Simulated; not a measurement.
# A defect in a wire: W wire along [111], 2 atoms a period, Zn in place of one W

Wanted: the relaxed defect and the transmission past it, beside the channels of the perfect wire.

Program: an electronic-structure code. Level of theory: DFT PBE, plane waves, PAW; relaxation of a wire's period, in the first sound run; inputs show where later runs differ. Results are calculated unless marked as measured.

### Step 1. The starting structure

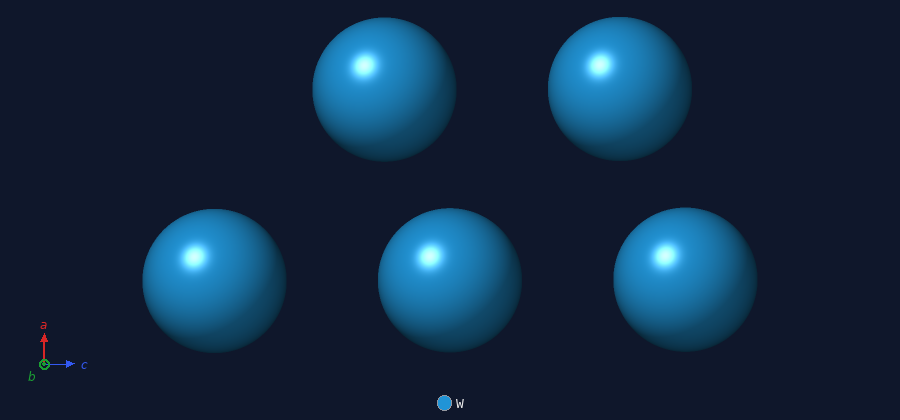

Start, viewed from the side, with the c axis across the page; tungsten blue. 1×1×2 cells are drawn. Some periodic images of atoms are drawn too.

The cell holds 2 atoms: 2 W. Cell: a = 9.042 Å, b = 8.094 Å, c = 2.745 Å, α = 90.0°, β = 90.0°, γ = 90.0°. Vacuum lies along a and b. The structure's axis is c.

### Step 2. The relaxed wire

Band widths follow the bond lengths, so the wire is relaxed first. The atoms and the third cell vector are free; the box across stays fixed as vacuum. A Fermi-Dirac smearing is set since the result may be a metal. The pressure printed is a third of the stress's trace over the whole box, vacuum included; only the stress along the axis is relaxed.

Input file input.yaml:

```yaml
crystal:
  lattice:
    - [9.042, 0.0, 0.0]
    - [0.0, 8.094, 0.0]
    - [0.0, 0.0, 2.74530053]
  atoms:
    - { symbol: W, position: [0.376023004, 0.420064245, 0.0] }
    - { symbol: W, position: [0.62392485, 0.579953926, 0.666666667] }
kpoints:
  mp_grid: { grid: [1, 1, 30] }
scf:
  occupations: { method: fermi_dirac, width: 0.05 }
hamiltonian:
  xc: pbe
relax:
  cell: { fix: [a, b, alpha, beta, gamma] }
  max_steps: 60
```

Launch:

```
> dft run input.yaml --threads 8 --pin off --max-ram 16384MiB --backend cpu --events-out ev --progress --plain --runs-dir out
```

Numbers of over 12 decimals in the logs are rounded to 6 here.

Log:

```text
Engine: dft, aarch64-unknown-linux-gnu
Pseudopotentials: kind: paw
Pseudopotential: W, paw, valence charge 14, recommended cutoff 420 eV (normal), W.paw
Functional definition: PBE
  parameter kappa = 0.804
  parameter beta = 0.066725
  exchange = pbe_x(kappa = kappa, mu = beta*pi^2/3)
  correlation = pbe_c(beta = beta)
Crystal: 2 atoms, lattice volume = 200.917 Å³
Basis set: ecut = 420 eV, 3973 PW (Γ), exchange–correlation on 128×120×40 points (8 copies of the dense FFT grid, shifted against one another)
Bands: 18, of which v1, the nominal top of the filled ones, is band 14 counted from 1 (13 counted from 0)
Symmetry: 2 space group operations
Space group: P-1 (ITA 2), of the structure as read, at distance tolerance 5.9e-5 Å
k-points: 16 of 30
Non-local potential: W, projectors of the file, l = 0: 3, l = 1: 2, l = 2: 2, l = 3: 1
PAW form: soft (Blöchl's): semilocal exchange-correlation on the pseudo side does not see the compensation charge
PAW one-centre angular grid: W, 590 points (default); XC on 64 Gauss nodes
Initial density: superposition of atomic densities (neutral atoms: chi_scale 0, normalization atom), corrected by the library's trained network
Initial wavefunctions: pseudopotential atomic-orbital guess
Functional: x = pbe(κ = 0.804, μ = 0.219515), c = pbe(β = 0.066725)
SCF iter   1: F=—  HF=-20760.163559 eV  |F-HF|=—  |Δ(HF+E_count)|=         —  Δρ=5.02e-3  dr2=3.14e-2  ethr=1.77e-3  ⟨swp⟩=5.2  Hψ=1323  notcnv=0
preconditioner: auto → LDOS  [metal: Δε(μ)=0.071 eV  Ē_g=2.375 eV  σ=0.050 eV  W_gap=0.31  n_scr=20 (ndim 8)  ℏωp=9.1 eV  f_vac=0.570  D(μ)=6.26/eV (n_scr^D=34)  β→1.0]
SCF iter   2: F=—  HF=-20760.167970 eV  |F-HF|=—  |Δ(HF+E_count)|=   4.41e-3  Δρ=2.15e-3  dr2=7.43e-3  ethr=1.12e-4  ⟨swp⟩=3.0  Hψ=704  notcnv=0
SCF iter   3: F=—  HF=-20760.166373 eV  |F-HF|=—  |Δ(HF+E_count)|=   1.60e-3  Δρ=5.32e-4  dr2=9.94e-4  ethr=2.65e-5  ⟨swp⟩=3.0  Hψ=586  notcnv=0
SCF iter   4: F=—  HF=-20760.166253 eV  |F-HF|=—  |Δ(HF+E_count)|=   1.20e-4  Δρ=1.92e-4  dr2=1.33e-4  ethr=3.55e-6  ⟨swp⟩=2.2  Hψ=400  notcnv=0
SCF iter   5: F=—  HF=-20760.166252 eV  |F-HF|=—  |Δ(HF+E_count)|=   1.42e-6  Δρ=7.53e-5  dr2=3.68e-5  ethr=4.76e-7  ⟨swp⟩=2.5  Hψ=488  notcnv=0
SCF iter   6: F=—  HF=-20760.166307 eV  |F-HF|=—  |Δ(HF+E_count)|=   5.45e-5  Δρ=1.21e-5  dr2=4.87e-7  ethr=1.32e-7  ⟨swp⟩=2.0  Hψ=386  notcnv=0
SCF iter   7: F=-20760.166307 eV  HF=-20760.166307 eV  |F-HF|=2.80e-8  |Δ(HF+E_count)|=   4.04e-7  Δρ=5.07e-6  dr2=6.74e-8  ethr=3.57e-10  ⟨swp⟩=5.0  Hψ=1140  notcnv=0
SCF 1 converged in 7 iterations: F = -20760.166307 eV  dr2 = 6.74e-8
  greatest PAW one-centre occupation: 1.000 electrons in one spin orbital (limit 2), on the W atom at site 1 (counted from 0), in its partial waves of l = 0
relax step   1: F+E_penalty+E_count = -20760.16630696 eV  Δ(F+E_penalty+E_count) = +0.000e0 eV  max|allowed force component| = 3.462e0 eV/Å  Δτ_max = 0.0000 Å  P = -6.328 GPa  Ω = 200.917 Å³  fix = [a, b, alpha, beta, gamma]  reactions: a -6.016, b -2.193 GPa; alpha -0.279, beta -0.485, gamma +3.581 GPa/rad  (7 SCF iters, dr2 threshold 1.00e-7 eV, accepted)
Crystal: 2 atoms, lattice volume = 196.524 Å³
Basis set: ecut = 420 eV, 3897 PW (Γ), exchange–correlation on 128×120×40 points (8 copies of the dense FFT grid, shifted against one another)
Initial density: handed on by an earlier stage of this run
Initial wavefunctions: those handed on with the density
iter 1 solved again at ethr=2.51e-3 eV; its pass at ethr=3.10e-3 eV (dr2=7.02e-1 eV) is discarded
SCF iter   1: F=—  HF=-20761.837026 eV  |F-HF|=—  |Δ(HF+E_count)|=         —  Δρ=1.39e-2  dr2=7.15e-1  ethr=2.51e-3  ⟨swp⟩=1.1  Hψ=2153  notcnv=0
preconditioner: auto → LDOS  [metal: Δε(μ)=0.015 eV  Ē_g=3.218 eV  σ=0.050 eV  W_gap=0.07  n_scr=20 (ndim 8)  ℏωp=9.2 eV  f_vac=0.596  D(μ)=5.22/eV (n_scr^D=26)  β→1.0]
SCF iter   2: F=—  HF=-20761.843154 eV  |F-HF|=—  |Δ(HF+E_count)|=   6.13e-3  Δρ=1.14e-2  dr2=7.78e-1  ethr=2.51e-3  ⟨swp⟩=4.0  Hψ=766  notcnv=0
SCF iter   3: F=—  HF=-20761.673370 eV  |F-HF|=—  |Δ(HF+E_count)|=   1.70e-1  Δρ=1.76e-3  dr2=1.28e-2  ethr=2.51e-3  ⟨swp⟩=2.1  Hψ=566  notcnv=0
SCF iter   4: F=—  HF=-20761.672676 eV  |F-HF|=—  |Δ(HF+E_count)|=   6.94e-4  Δρ=4.48e-4  dr2=5.89e-4  ethr=4.57e-5  ⟨swp⟩=2.0  Hψ=465  notcnv=0
SCF iter   5: F=—  HF=-20761.672955 eV  |F-HF|=—  |Δ(HF+E_count)|=   2.79e-4  Δρ=1.39e-4  dr2=4.12e-5  ethr=2.10e-6  ⟨swp⟩=2.0  Hψ=385  notcnv=0
SCF iter   6: F=—  HF=-20761.673042 eV  |F-HF|=—  |Δ(HF+E_count)|=   8.65e-5  Δρ=3.92e-5  dr2=6.23e-6  ethr=1.47e-7  ⟨swp⟩=2.3  Hψ=434  notcnv=0
SCF iter   7: F=—  HF=-20761.673043 eV  |F-HF|=—  |Δ(HF+E_count)|=   6.80e-7  Δρ=1.26e-5  dr2=5.82e-7  ethr=2.23e-8  ⟨swp⟩=2.1  Hψ=393  notcnv=0
SCF iter   8: F=-20761.673043 eV  HF=-20761.673043 eV  |F-HF|=4.41e-8  |Δ(HF+E_count)|=   1.53e-7  Δρ=4.89e-6  dr2=1.00e-7  ethr=7.14e-10  ⟨swp⟩=5.8  Hψ=1118  notcnv=0
SCF 2 converged in 8 iterations: F = -20761.673043 eV  dr2 = 1.00e-7
relax step   2: F+E_penalty+E_count = -20761.67304265 eV  Δ(F+E_penalty+E_count) = -1.507e0 eV  max|allowed force component| = 1.665e0 eV/Å  Δτ_max = 0.1950 Å  P = -2.652 GPa  Ω = 196.524 Å³  energy of the carried Pulay correction = +2.154e-4 eV  fix = [a, b, alpha, beta, gamma]  reactions: a -2.438, b -0.999 GPa; alpha -0.213, beta -0.365, gamma +1.514 GPa/rad  (8 SCF iters, dr2 threshold 2.00e-7 eV, accepted)
Crystal: 2 atoms, lattice volume = 194.800 Å³
Basis set: ecut = 420 eV, 3825 PW (Γ), exchange–correlation on 128×120×40 points (8 copies of the dense FFT grid, shifted against one another)
iter 1 solved again at ethr=2.94e-3 eV; its pass at ethr=3.10e-3 eV (dr2=8.24e-1 eV) is discarded
SCF iter   1: F=—  HF=-20761.096668 eV  |F-HF|=—  |Δ(HF+E_count)|=         —  Δρ=1.87e-2  dr2=8.41e-1  ethr=2.94e-3  ⟨swp⟩=1.0  Hψ=2208  notcnv=0
preconditioner: auto → LDOS  [insulator: Δε(μ)=0.154 eV  Ē_g=4.436 eV  σ=0.050 eV  W_gap=0.52  n_scr=20 (ndim 8)  ℏωp=9.2 eV  f_vac=0.620  D(μ)=1.22/eV (n_scr^D=8)  ε∞_Penn≈5.3  β→1.0]
SCF iter   2: F=—  HF=-20761.114401 eV  |F-HF|=—  |Δ(HF+E_count)|=   1.77e-2  Δρ=1.39e-2  dr2=9.57e-1  ethr=2.94e-3  ⟨swp⟩=3.6  Hψ=741  notcnv=0
SCF iter   3: F=—  HF=-20760.876659 eV  |F-HF|=—  |Δ(HF+E_count)|=   2.38e-1  Δρ=2.33e-3  dr2=1.64e-2  ethr=2.94e-3  ⟨swp⟩=3.0  Hψ=597  notcnv=0
SCF iter   4: F=—  HF=-20760.875158 eV  |F-HF|=—  |Δ(HF+E_count)|=   1.50e-3  Δρ=6.06e-4  dr2=8.45e-4  ethr=5.85e-5  ⟨swp⟩=2.3  Hψ=536  notcnv=0
SCF iter   5: F=—  HF=-20760.875546 eV  |F-HF|=—  |Δ(HF+E_count)|=   3.88e-4  Δρ=1.49e-4  dr2=3.98e-5  ethr=3.02e-6  ⟨swp⟩=2.2  Hψ=410  notcnv=0
SCF iter   6: F=—  HF=-20760.875669 eV  |F-HF|=—  |Δ(HF+E_count)|=   1.23e-4  Δρ=3.44e-5  dr2=2.21e-6  ethr=1.42e-7  ⟨swp⟩=2.6  Hψ=488  notcnv=0
SCF iter   7: F=-20760.875670 eV  HF=-20760.875670 eV  |F-HF|=6.62e-8  |Δ(HF+E_count)|=   1.34e-6  Δρ=7.22e-6  dr2=1.03e-7  ethr=7.14e-10  ⟨swp⟩=6.1  Hψ=1200  notcnv=0
SCF 3 converged in 7 iterations: F = -20760.875670 eV  dr2 = 1.03e-7
  greatest PAW one-centre occupation: 0.999 electrons in one spin orbital (limit 2), on the W atom at site 1 (counted from 0), in its partial waves of l = 0
relax step   3: F+E_penalty+E_count = -20760.87567025 eV  Δ(F+E_penalty+E_count) = +7.974e-1 eV  max|allowed force component| = 7.173e0 eV/Å  Δτ_max = 0.1972 Å  P = +6.834 GPa  Ω = 194.800 Å³  energy of the carried Pulay correction = +3.022e-4 eV  fix = [a, b, alpha, beta, gamma]  (7 SCF iters, dr2 threshold 2.00e-7 eV, rejected (line search))
[...]
relax step   4: F+E_penalty+E_count = -20761.83715419 eV  Δ(F+E_penalty+E_count) = -1.641e-1 eV  max|allowed force component| = 3.855e-1 eV/Å  Δτ_max = 0.0343 Å  P = -0.739 GPa  Ω = 191.572 Å³  energy of the carried Pulay correction = +4.681e-4 eV  fix = [a, b, alpha, beta, gamma]  reactions: a -0.450, b -0.332 GPa; alpha +0.105, beta +0.181, gamma +0.379 GPa/rad  (12 SCF iters, accepted)
[...]
relax step   5: F+E_penalty+E_count = -20761.85362476 eV  Δ(F+E_penalty+E_count) = -1.647e-2 eV  max|allowed force component| = 2.015e-1 eV/Å  Δτ_max = 0.0363 Å  P = +0.154 GPa  Ω = 189.640 Å³  energy of the carried Pulay correction = +5.697e-4 eV  fix = [a, b, alpha, beta, gamma]  reactions: a +0.439, b -0.013 GPa; alpha -0.012, beta -0.015, gamma -0.160 GPa/rad  (6 SCF iters, dr2 threshold 2.00e-7 eV, accepted)
[...]
relax step   6: F+E_penalty+E_count = -20761.85612859 eV  Δ(F+E_penalty+E_count) = -2.504e-3 eV  max|allowed force component| = 8.795e-2 eV/Å  Δτ_max = 0.0109 Å  P = +0.006 GPa  Ω = 189.294 Å³  energy of the carried Pulay correction = +5.880e-4 eV  fix = [a, b, alpha, beta, gamma]  reactions: a +0.270, b -0.073 GPa; alpha +0.031, beta +0.056, gamma -0.055 GPa/rad  (6 SCF iters, dr2 threshold 2.00e-7 eV, accepted)
[...]
relax step   7: F+E_penalty+E_count = -20761.85835461 eV  Δ(F+E_penalty+E_count) = -2.226e-3 eV  max|allowed force component| = 5.416e-2 eV/Å  Δτ_max = 0.0113 Å  P = -0.062 GPa  Ω = 188.193 Å³  energy of the carried Pulay correction = +6.468e-4 eV  fix = [a, b, alpha, beta, gamma]  reactions: a +0.123, b -0.126 GPa; alpha +0.045, beta +0.079, gamma +0.036 GPa/rad  (6 SCF iters, dr2 threshold 2.00e-7 eV, accepted)
[...]
relax step   8: F+E_penalty+E_count = -20761.85969455 eV  Δ(F+E_penalty+E_count) = -1.340e-3 eV  max|allowed force component| = 3.639e-2 eV/Å  Δτ_max = 0.0462 Å  P = -0.046 GPa  Ω = 187.147 Å³  energy of the carried Pulay correction = +7.033e-4 eV  fix = [a, b, alpha, beta, gamma]  reactions: a +0.065, b -0.139 GPa; alpha -0.044, beta -0.062, gamma +0.067 GPa/rad  (7 SCF iters, dr2 threshold 1.83e-7 eV, accepted)
[...]
relax step   9: F+E_penalty+E_count = -20761.85998834 eV  Δ(F+E_penalty+E_count) = -2.938e-4 eV  max|allowed force component| = 7.609e-3 eV/Å  Δτ_max = 0.0378 Å  P = +0.002 GPa  Ω = 187.204 Å³  energy of the carried Pulay correction = +7.002e-4 eV  fix = [a, b, alpha, beta, gamma]  reactions: a +0.100, b -0.112 GPa; alpha +0.000, beta +0.005, gamma +0.044 GPa/rad  (7 SCF iters, dr2 threshold 8.28e-8 eV, accepted)
Basis set: ecut = 420 eV, 3665 PW (Γ), exchange–correlation on 128×120×36 points (8 copies of the dense FFT grid, shifted against one another)
Initial wavefunctions: pseudopotential atomic-orbital guess (no wavefunctions were taken with the density)
iter 1 solved again at ethr=1.94e-7 eV; its pass at ethr=3.10e-3 eV (dr2=5.44e-5 eV) is discarded
SCF iter   1: F=—  HF=-20761.859308 eV  |F-HF|=—  |Δ(HF+E_count)|=         —  Δρ=8.02e-5  dr2=1.66e-6  ethr=1.94e-7  ⟨swp⟩=4.0  Hψ=2341  notcnv=0
preconditioner: auto → LDOS  [metal: Δε(μ)=0.018 eV  Ē_g=3.378 eV  σ=0.050 eV  W_gap=0.09  n_scr=20 (ndim 8)  ℏωp=9.4 eV  f_vac=0.599  D(μ)=4.72/eV (n_scr^D=26)  β→1.0]
SCF iter   2: F=—  HF=-20761.859292 eV  |F-HF|=—  |Δ(HF+E_count)|=   1.59e-5  Δρ=8.85e-6  dr2=7.41e-8  ethr=5.92e-9  ⟨swp⟩=2.0  Hψ=512  notcnv=0
SCF iter   3: F=—  HF=-20761.859292 eV  |F-HF|=—  |Δ(HF+E_count)|=   2.55e-8  Δρ=3.10e-6  dr2=2.13e-8  ethr=2.65e-10  ⟨swp⟩=2.0  Hψ=522  notcnv=0
SCF iter   4: F=—  HF=-20761.859292 eV  |F-HF|=—  |Δ(HF+E_count)|=   6.29e-9  Δρ=5.80e-7  dr2=7.61e-10  ethr=7.60e-11  ⟨swp⟩=2.5  Hψ=483  notcnv=0
SCF iter   5: F=—  HF=-20761.859292 eV  |F-HF|=—  |Δ(HF+E_count)|=  1.27e-10  Δρ=2.30e-7  dr2=3.41e-10  ethr=2.72e-12  ⟨swp⟩=2.4  Hψ=564  notcnv=0
SCF iter   6: F=—  HF=-20761.859292 eV  |F-HF|=—  |Δ(HF+E_count)|=  7.28e-11  Δρ=7.32e-8  dr2=2.23e-11  ethr=1.22e-12  ⟨swp⟩=2.1  Hψ=383  notcnv=0
SCF iter   7: F=-20761.859292 eV  HF=-20761.859292 eV  |F-HF|=0.00e0  |Δ(HF+E_count)|=  7.28e-12  Δρ=2.50e-8  dr2=3.11e-12  ethr=1.00e-12  ⟨swp⟩=6.8  Hψ=1288  notcnv=0
SCF 10 converged in 7 iterations: F = -20761.859292 eV  dr2 = 3.11e-12
relax step  10: F+E_penalty+E_count = -20761.85929180 eV  Δ(F+E_penalty+E_count) = +6.965e-4 eV  max|allowed force component| = 7.634e-3 eV/Å  Δτ_max = 0.0000 Å  P = +0.003 GPa  Ω = 187.204 Å³  fix = [a, b, alpha, beta, gamma]  reactions: a +0.101, b -0.111 GPa; alpha +0.000, beta +0.005, gamma +0.044 GPa/rad  stress off target by 1.83e-2 GPa on what of the cell is left free  SCF on the basis re-selected at this cell (its energy is not comparable with the rows above)  (7 SCF iters)
basis re-selected at this cell: Δ(F+E_penalty+E_count) = +6.965e-4 eV, ΔP = +0.000 GPa vs the last step (what re-selecting the basis moved, of the pressure what is left beyond the Pulay correction that the steps carried, after the strain that the cell walked since its last selection, with what the two solves' SCF thresholds leave and, on support functions, any second-order correction that the steps lacked; it is no measure of the basis error at this ecutwfc). The dense FFT grid was sized anew with the basis: this SCF ran on 64×60×18 points, the steps before it on 64×60×20, so part of this shift can come from that change (see relax.cell in the input reference). [rest of the remark cut]
SCF converged after 7 iterations
Free energy (F): -20761.859292 eV
Harris-Foulkes:  -20761.859292 eV  (|F-HF|=0.00e0)
Internal energy: -20761.821425 eV  (E = F + TS)
E sigma→0 (E₀):  -20761.840358 eV
Entropy (-TS):   -0.037867 eV (-18.934 meV/atom)
Fermi energy:    0.482209 eV
--- Per-component energies (eV) ---
  E_band       = -769.938831
  E_kinetic    = 891.863875
  E_local      = -6838.518659  (includes V_loc(G=0)·N_el)
  E_nonlocal   = 10.563724
  E_hartree    = 2942.012073
  E_xc         = -525.686377
  E_vxc        = -466.696953  (∫ρ·V_xc dr)
  E_paw        = -17126.568141  (= ΣΔE_a)
  E_vpaw       = -251.174698  (= ΣTr[D̂ρ^β])
  E_aug_tail   = -0.000122  (compensation charges beyond the density's cutoff)
  E_ewald      = -115.487798
  E_smearing   = -0.037867  (= −TS)
  E_closure    = -0.000000  (closes the sum)
  Σ components = -20761.859292   (vs F -20761.859292, Δ=0.00e0)
--- Forces (eV/Å), atoms counted from 1 ---
  atom   1  W      0.00086372     0.00231166     0.00763364
  atom   2  W     -0.00086372    -0.00231166    -0.00763364
  max |Σ_I F_I| component: 0.00e0 eV/Å
--- Stress (GPa, compression-positive) ---
        0.100894      -0.043788      -0.005066
       -0.043788      -0.110981      -0.000236
       -0.005066      -0.000236       0.018295
  P = ⅓ Tr σ = 0.0027 GPa (0.027 kbar)
--- Relaxed structure (9 steps of the walk, 8 accepted, 1 SCFs on fresh bases) ---
  F+E_penalty+E_count = -20761.85929180 eV   max|allowed force component| = 7.634e-3 eV/Å   (the final SCF, on the basis selected at the relaxed cell)
  cell:  # Å, volume = 187.2038 Å³
    - [9.042, 0, 0]
    - [0, 8.094, 0]
    - [0, 0, 2.557920]
  atoms:
    - { symbol: W, position: [0.403004, 0.422961, 0.00362095] }
    - { symbol: W, position: [0.596944, 0.577057, 0.663046] }
```

The job ended after 4.7 s (8 threads of Arm Neoverse V2, shared host; peak memory 0.53 GiB; 30 s of CPU time).

Step by step:

| step | energy less that of the first step (eV) | largest force component (eV/Å) | pressure (GPa) | volume (Å³) |
| --- | --- | --- | --- | --- |
| 1 | 0.0000 | 3.4616 | -6.33 | 200.92 |
| 2 | -1.5067 | 1.6647 | -2.65 | 196.52 |
| 3 | -0.7094 | 7.1728 | 6.83 | 194.80 |
| 4 | -1.6708 | 0.3855 | -0.74 | 191.57 |
| 5 | -1.6873 | 0.2015 | 0.15 | 189.64 |
| 6 | -1.6898 | 0.0879 | 0.01 | 189.29 |
| 7 | -1.6920 | 0.0542 | -0.06 | 188.19 |
| 8 | -1.6934 | 0.0364 | -0.05 | 187.15 |
| 9 | -1.6937 | 0.0076 | 0.00 | 187.20 |
| 10* | -1.6930 | 0.0076 | 0.00 | 187.20 |

Relaxation steps marked * repeat the geometry before them on a plane-wave basis chosen anew for their cell, so energy and pressure can jump there. Relaxation step 3 was tried and not accepted.

Forces are held to the 2 operations that the run works with; a distortion that breaks them can't arise in this run.

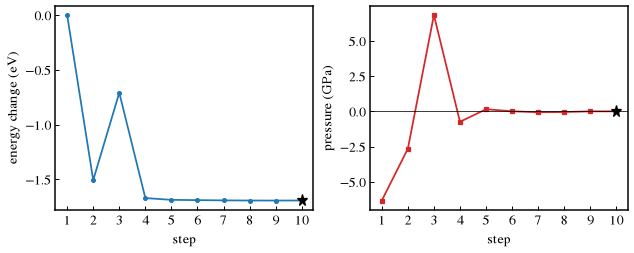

Energy and pressure along the relaxation. Stars mark steps on a basis chosen anew.

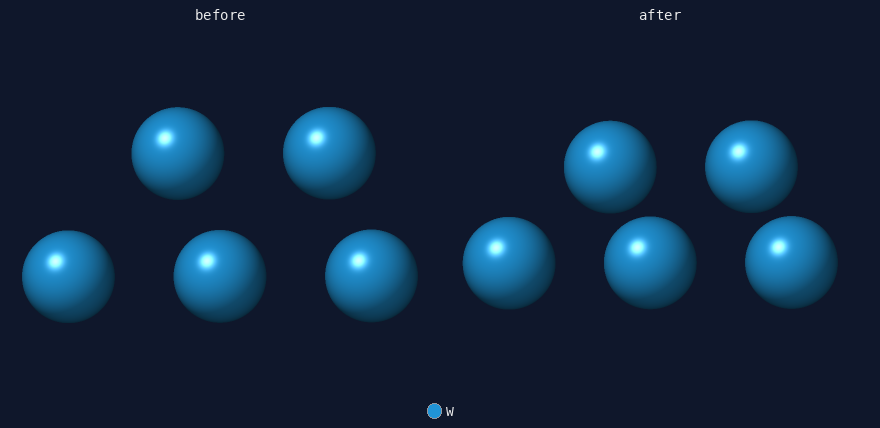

Before and after, at one scale.

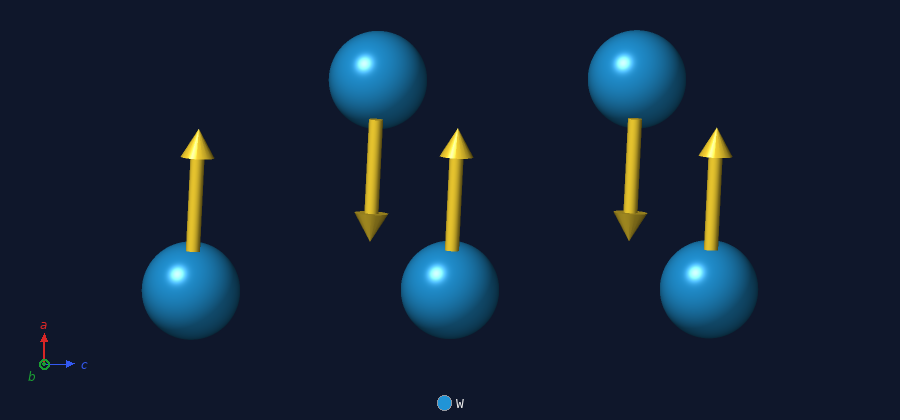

Displacements in the relaxation, exaggerated, measured against the changing cell; the longest in the cell stands for 0.25 Å. 1×1×2 cells are drawn. Some periodic images of atoms are drawn too.

| cell as run | before | after | change |
| --- | --- | --- | --- |
| c (Å) | 2.745 | 2.558 | -6.8 % |

The atoms that moved most (Å, along periodic axes as changes of fractional coordinates times the final cell, across vacuum about the mean position):

| atom | dx | dy | dz | length |
| --- | --- | --- | --- | --- |
| W1 | 0.244 | 0.023 | 0.009 | 0.245 |
| W2 | -0.244 | -0.023 | -0.009 | 0.245 |

Final coordinates:

```xyz
2
Lattice="9.0420 0.0000 0.0000 0.0000 8.0940 0.0000 0.0000 0.0000 2.5579" Properties=species:S:1:pos:R:3
W     3.6440    3.4234    0.0093
W     5.3976    4.6707    1.6960
```

This step gave:

```
energy at zero smearing    : -20761.8404 eV
cell length along the wire : 2.558 Å
```

The cell's length comes to 2.558 Å with spin left out.

(Part 1 of 4 ends here.)

[Logs are printed without paths, hosts, clocks, repeated set-up lines and the standing remarks that a program may print on its own settings, such as how far it seeks lower states.]

[Hosts, paths, dates, database ids (printed as entryN), source tags and the programs' standing remarks are cut or masked in the printed files.]
